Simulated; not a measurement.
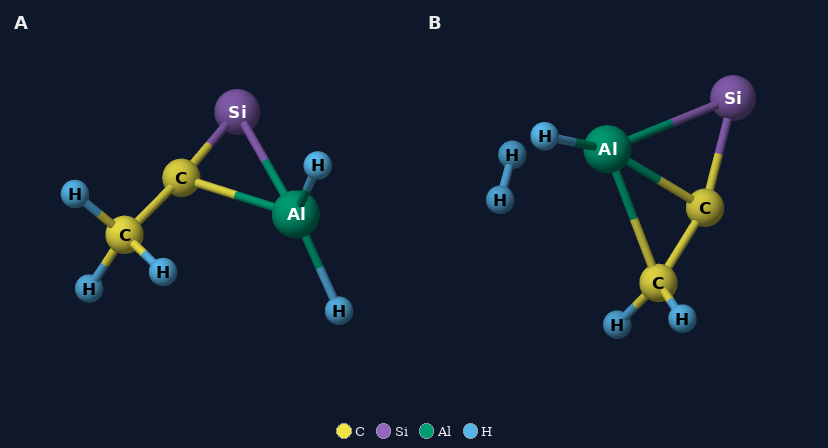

2 stationary structures of one formula. Geometries: PBE0-D4/def2-TZVP. Electronic energies: PBE0-D4/def2-TZVPP, without zero-point energy. No frequency run is at hand to confirm each as a minimum. Each is one conformer, not always the lowest.

### Rank them by energy, lowest first.

A is lowest; B lies 82.7 kJ/mol above it.

Time and hardware: of two timed runs behind this (PBE0-D4/def2-TZVPP), the shorter needed 4.2 s of wall time and the longer 5 s, on 2 threads of Arm Neoverse V1. Shared hosts; development build.
